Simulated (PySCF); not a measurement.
## C6H12P (charge +1): spin–spin coupling calculation

C6H12P, charge +1, SMILES C#C[P+](C)(C)CC, computed with PBE0/def2-SVPD indirect spin-spin coupling, non-relativistic, gas phase (PySCF 2.14.0).

The geometry comes from this level: GFN2-xTB. It belongs to a series of runs on one base structure; here: PBE0/def2-SVPD; damp 0.3. Figures and captions count atoms from 1; the log counts them from 0 in places.

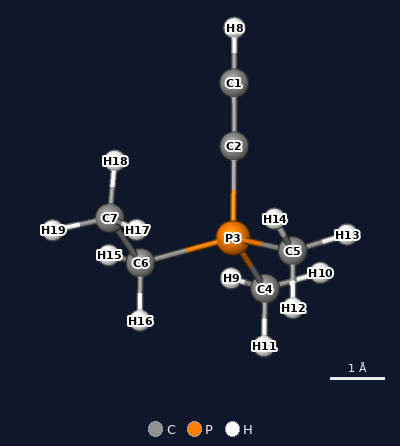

**Figure 1.** The input geometry (ball-and-stick view, seen at a tilt; atoms are numbered from 1 in the order of the input).

### Input
```
{"job": {"kind": "j", "xc": "PBE0", "basis": "def2-SVPD", "scf": {"damp": 0.3}}, "charge": 1, "multiplicity": 1}
C     -0.499118     1.922601     2.141782
C     -0.490143     1.051940     1.312627
P     -0.448310    -0.210304     0.105426
C     -1.359682    -1.637873     0.737807
C     -1.246256     0.421661    -1.388410
C      1.293622    -0.653680    -0.191318
C      2.118215     0.546293    -0.647935
H     -0.515487     2.684469     2.869890
H     -0.909417    -1.982401     1.668442
H     -2.396700    -1.359195     0.924552
H     -1.329562    -2.442545     0.003112
H     -1.235011    -0.347491    -2.160713
H     -2.277970     0.690598    -1.161602
H     -0.720923     1.306005    -1.747120
H      1.688769    -1.056963     0.746180
H      1.314350    -1.452048    -0.939086
H      1.812741     0.888078    -1.633951
H      2.023624     1.372370     0.054768
H      3.167454     0.267735    -0.701912
```

The first line tells a small driver script what to run in PySCF; the rest is the geometry in Å.

Machine: 1 CPU thread, shared host.

Command:
```bash
OMP_NUM_THREADS=1 python <driver script> task.json out
```

### What the program printed
```
damping 0.30 in the first 6 cycles
final grid: 143640 points
cycle   1  E = -576.1885948410  dE =  8.799e-01  |g| = 4.711e-01  |ddm| = 1.135e+01
cycle   2  E = -576.2314047854  dE = -4.281e-02  |g| = 2.274e-01  |ddm| = 2.028e+00
cycle   3  E = -576.2367158990  dE = -5.311e-03  |g| = 1.846e-01  |ddm| = 9.817e-01
cycle   4  E = -576.2327979527  dE =  3.918e-03  |g| = 2.217e-01  |ddm| = 6.386e-01
cycle   5  E = -576.2225538274  dE =  1.024e-02  |g| = 2.993e-01  |ddm| = 7.540e-01
cycle   6  E = -576.1268984738  dE =  9.566e-02  |g| = 6.675e-01  |ddm| = 1.463e+00
cycle   7  E = -575.6615189782  dE =  4.654e-01  |g| = 1.462e+00  |ddm| = 3.102e+00
cycle   8  E = -576.2455239646  dE = -5.840e-01  |g| = 3.077e-02  |ddm| = 2.209e+00
cycle   9  E = -576.2457059267  dE = -1.820e-04  |g| = 1.446e-02  |ddm| = 3.169e-01
cycle  10  E = -576.2457608443  dE = -5.492e-05  |g| = 4.204e-03  |ddm| = 4.630e-02
cycle  11  E = -576.2457653269  dE = -4.483e-06  |g| = 6.172e-04  |ddm| = 1.221e-02
cycle  12  E = -576.2457654240  dE = -9.713e-08  |g| = 1.962e-04  |ddm| = 2.260e-03
cycle  13  E = -576.2457654342  dE = -1.023e-08  |g| = 4.805e-05  |ddm| = 5.598e-04
cycle  14  E = -576.2457654348  dE = -5.768e-10  |g| = 1.294e-05  |ddm| = 1.460e-04
converged SCF energy = -576.2457654348

Indirect spin-spin couplings (Hz)
  i      j    bonds     total        FC       PSO       DSO        SD
  0 C    1 C    1    367.563   361.544     5.907     0.111         -
  0 C    2 P    2     29.790    28.456     0.437    -0.138     1.036
  0 C    3 C    3      4.429     4.559    -0.073    -0.057         -
  0 C    4 C    3      4.452     4.593    -0.085    -0.056         -
  0 C    5 C    3      3.964     4.104    -0.089    -0.051         -
  0 C    6 C    4      0.275     0.294     0.001    -0.019         -
  0 C    7 H    1    341.193   343.063    -2.311     0.441         -
  0 C    8 H    4     -0.323    -0.257     0.050    -0.116         -
  0 C    9 H    4     -0.327    -0.264     0.062    -0.125         -
  0 C   10 H    4      2.215     2.330     0.258    -0.373         -
  0 C   11 H    4      2.267     2.385     0.256    -0.373         -
  0 C   12 H    4     -0.307    -0.244     0.055    -0.118         -
  0 C   13 H    4     -0.316    -0.251     0.046    -0.111         -
  0 C   14 H    4     -0.373    -0.299     0.037    -0.110         -
  0 C   15 H    4      2.092     2.207     0.264    -0.379         -
  0 C   17 H    5      0.225     0.339    -0.287     0.174         -
  1 C    2 P    1    229.907   234.206    -6.188     0.315     1.574
  1 C    3 C    2      2.275     2.339    -0.065     0.001         -
  1 C    4 C    2      2.571     2.627    -0.060     0.004         -
  1 C    5 C    2      2.204     2.236    -0.045     0.013         -
  1 C    6 C    3      1.236     1.236    -0.032     0.033         -
  1 C    7 H    2     44.923    41.159     4.889    -1.126         -
  1 C    8 H    3      1.195     1.147    -0.046     0.094         -
  1 C    9 H    3      1.080     1.041    -0.043     0.082         -
  1 C   10 H    3     10.814    11.059     0.172    -0.417         -
  1 C   11 H    3     10.996    11.233     0.179    -0.415         -
  1 C   12 H    3      1.134     1.079    -0.041     0.096         -
  1 C   13 H    3      1.157     1.099    -0.043     0.101         -
  1 C   14 H    3      0.945     0.875    -0.035     0.105         -
  1 C   15 H    3      9.499     9.744     0.170    -0.415         -
  1 C   18 H    4     -0.526    -0.489     0.148    -0.185         -
  2 P    3 C    1     97.225    97.809    -4.618     0.233     3.801
  2 P    4 C    1     97.477    98.322    -4.796     0.237     3.714
  2 P    5 C    1     90.488    91.503    -5.068     0.272     3.780
  2 P    6 C    2     -8.864    -8.041    -0.658     0.038    -0.203
  2 P    7 H    3     10.686    11.005     0.187    -0.558     0.051
  2 P    8 H    2    -12.747   -12.310    -0.496    -0.085     0.144
  2 P    9 H    2    -14.661   -14.166    -0.547    -0.086     0.138
  2 P   10 H    2     -7.145    -7.034    -0.292    -0.077     0.258
  2 P   11 H    2     -6.824    -6.635    -0.380    -0.067     0.259
  2 P   12 H    2    -14.035   -13.468    -0.612    -0.074     0.119
  2 P   13 H    2    -13.951   -13.561    -0.508    -0.065     0.183
  2 P   14 H    2    -13.582   -13.140    -0.572     0.026     0.103
  2 P   15 H    2     -5.875    -5.837    -0.301     0.012     0.250
  2 P   16 H    3      4.316     4.642    -0.248     0.079    -0.156
  2 P   17 H    3     10.870    11.102    -0.226     0.190    -0.196
  2 P   18 H    3     41.195    41.005     0.476    -0.506     0.221
  3 C    4 C    2      3.292     3.461    -0.142    -0.027         -
  3 C    5 C    2      2.850     3.030    -0.165    -0.015         -
  3 C    6 C    3      2.590     2.679    -0.014    -0.075         -
  3 C    7 H    4     -1.608    -1.482     0.112    -0.238         -
  3 C    8 H    1    171.085   169.469     0.881     0.735         -
  3 C    9 H    1    169.391   167.760     0.898     0.734         -
  3 C   10 H    1    167.037   165.360     0.938     0.739         -
  3 C   11 H    3      0.265     0.289    -0.000    -0.024         -
  3 C   12 H    3      0.827     0.841    -0.008    -0.006         -
  3 C   13 H    3      6.827     7.109     0.181    -0.462         -
  3 C   14 H    3      0.693     0.691    -0.039     0.041         -
  3 C   15 H    3      0.121     0.137    -0.022     0.006         -
  3 C   16 H    4     -0.422    -0.237     0.107    -0.292         -
  3 C   17 H    4     -0.366    -0.174     0.095    -0.288         -
  3 C   18 H    4      1.326     1.447     0.155    -0.276         -
  4 C    5 C    2      2.786     2.890    -0.083    -0.021         -
  4 C    6 C    3      0.887     0.905    -0.023     0.005         -
  4 C    7 H    4     -1.617    -1.490     0.109    -0.236         -
  4 C    8 H    3      6.735     7.022     0.178    -0.465         -
  4 C    9 H    3      0.840     0.857    -0.016    -0.000         -
  4 C   10 H    3      0.213     0.243    -0.001    -0.030         -
  4 C   11 H    1    166.615   164.935     0.928     0.752         -
  4 C   12 H    1    171.751   170.114     0.890     0.747         -
  4 C   13 H    1    170.965   169.344     0.861     0.761         -
  4 C   14 H    3      5.538     5.832     0.171    -0.465         -
  4 C   15 H    3      0.294     0.293     0.013    -0.012         -
  4 C   16 H    4      0.294     0.192    -0.139     0.240         -
  4 C   18 H    4     -0.274    -0.187     0.172    -0.258         -
  5 C    6 C    1     70.762    70.754    -0.198     0.206         -
  5 C    7 H    4     -1.445    -1.320     0.104    -0.230         -
  5 C    8 H    3      0.539     0.548    -0.039     0.030         -
  5 C    9 H    3      6.256     6.530     0.156    -0.430         -
  5 C   10 H    3      0.283     0.293    -0.035     0.025         -
  5 C   11 H    3      0.244     0.256    -0.017     0.006         -
  5 C   12 H    3      6.055     6.336     0.160    -0.440         -
  5 C   13 H    3      0.375     0.415    -0.032    -0.009         -
  5 C   14 H    1    173.607   171.949     0.697     0.961         -
  5 C   15 H    1    169.838   168.151     0.730     0.957         -
  5 C   16 H    2     -7.370    -7.400     0.133    -0.103         -
  5 C   17 H    2     -7.779    -7.852     0.151    -0.078         -
  5 C   18 H    2     -5.188    -5.295     0.225    -0.118         -
  6 C    7 H    5     -0.167    -0.113     0.087    -0.140         -
  6 C    8 H    4     -0.307    -0.196     0.103    -0.213         -
  6 C    9 H    4      1.512     1.680     0.164    -0.332         -
  6 C   10 H    4     -0.290    -0.177     0.113    -0.225         -
  6 C   13 H    4      0.461     0.379    -0.135     0.217         -
  6 C   14 H    2     -7.614    -7.690     0.217    -0.141         -
  6 C   15 H    2     -7.097    -7.166     0.221    -0.152         -
  6 C   16 H    1    161.242   159.626     0.915     0.700         -
  6 C   17 H    1    161.192   159.606     0.869     0.717         -
  6 C   18 H    1    171.154   169.684     0.838     0.632         -
  7 H    8 H    5     -0.151     0.082     0.411    -0.643         -
  7 H    9 H    5     -0.150     0.088     0.424    -0.663         -
  7 H   10 H    5     -0.815    -0.367     0.776    -1.224         -
  7 H   11 H    5     -0.832    -0.384     0.780    -1.228         -
  7 H   12 H    5     -0.155     0.080     0.417    -0.652         -
  7 H   13 H    5     -0.155     0.077     0.405    -0.636         -
  7 H   15 H    5     -0.712    -0.252     0.798    -1.258         -
  7 H   16 H    6     -0.251    -0.012     0.503    -0.742         -
  7 H   18 H    6     -0.255    -0.034     0.522    -0.743         -
  8 H    9 H    2    -15.070   -14.869     2.179    -2.380         -
  8 H   10 H    2    -14.726   -14.519     2.193    -2.399         -
  8 H   11 H    4     -0.777    -0.198     0.872    -1.451         -
  8 H   12 H    4     -0.782    -0.232     0.843    -1.393         -
  8 H   13 H    4      1.939     2.779     1.026    -1.866         -
  8 H   14 H    4      0.440     0.006    -0.794     1.228         -
  8 H   16 H    5     -0.428     0.047     0.674    -1.149         -
  8 H   17 H    5     -0.284     0.032     0.348    -0.664         -
  8 H   18 H    5     -0.343    -0.096     0.504    -0.751         -
  9 H   10 H    2    -14.734   -14.528     2.197    -2.403         -
  9 H   12 H    4      0.355    -0.035    -0.688     1.078         -
  9 H   13 H    4     -0.780    -0.235     0.837    -1.382         -
  9 H   14 H    4     -0.808    -0.275     0.805    -1.338         -
  9 H   15 H    4     -0.861    -0.307     0.817    -1.371         -
  9 H   16 H    5     -0.602    -0.084     0.626    -1.144         -
  9 H   17 H    5     -0.561    -0.029     0.590    -1.122         -
  9 H   18 H    5      0.275     0.731     0.788    -1.244         -
 10 H   11 H    4      0.391     0.069    -0.581     0.903         -
 10 H   13 H    4     -0.817    -0.241     0.861    -1.436         -
 10 H   15 H    4      0.468     0.093    -0.694     1.070         -
 10 H   16 H    5     -0.279     0.034     0.386    -0.699         -
 10 H   17 H    5     -0.478     0.029     0.659    -1.166         -
 10 H   18 H    5     -0.369    -0.098     0.552    -0.823         -
 11 H   12 H    2    -14.634   -14.435     2.176    -2.375         -
 11 H   13 H    2    -14.623   -14.422     2.144    -2.345         -
 11 H   14 H    4     -0.778    -0.193     0.818    -1.404         -
 11 H   15 H    4      0.366     0.021    -0.640     0.986         -
 11 H   16 H    5      0.232     0.016    -0.376     0.592         -
 11 H   17 H    5     -0.287     0.038     0.628    -0.953         -
 12 H   13 H    2    -15.240   -15.062     2.124    -2.302         -
 12 H   14 H    4      1.040     1.898     0.992    -1.849         -
 12 H   15 H    4     -0.879    -0.310     0.827    -1.397         -
 12 H   16 H    5     -0.241    -0.020     0.541    -0.762         -
 12 H   17 H    5     -0.308     0.037     0.534    -0.879         -
 12 H   18 H    5     -0.486    -0.048     0.925    -1.364         -
 13 H   14 H    4     -1.049    -0.429     0.890    -1.510         -
 13 H   16 H    5      0.742     0.025    -1.568     2.284         -
 13 H   17 H    5      0.245    -0.001    -0.455     0.702         -
 13 H   18 H    5     -0.177    -0.021     0.566    -0.722         -
 14 H   15 H    2    -15.018   -14.965     1.798    -1.852         -
 14 H   16 H    3     10.675    11.352     1.970    -2.646         -
 14 H   17 H    3      2.105     2.056     0.442    -0.393         -
 14 H   18 H    3      4.407     4.305     0.295    -0.193         -
 15 H   16 H    3      3.551     3.432     0.292    -0.172         -
 15 H   17 H    3     10.483    11.156     1.965    -2.638         -
 15 H   18 H    3      2.427     2.453     0.523    -0.548         -
 16 H   17 H    2    -13.513   -13.182     2.023    -2.354         -
 16 H   18 H    2    -15.163   -14.738     2.097    -2.521         -
 17 H   18 H    2    -15.325   -14.911     2.067    -2.481         -
```

### Key numbers

```tsv
quantity	value
outcome	converged
total energy	−576.245765 hartree
HOMO	−13.13 eV
LUMO	−4.88 eV
wall time	96 s
peak memory	1.1 GiB
```

Settings chosen away from the usual ones: PBE0/def2-SVPD; damp 0.3.

Hardware used: one thread of Arm Neoverse V1. The machine was shared with other jobs.
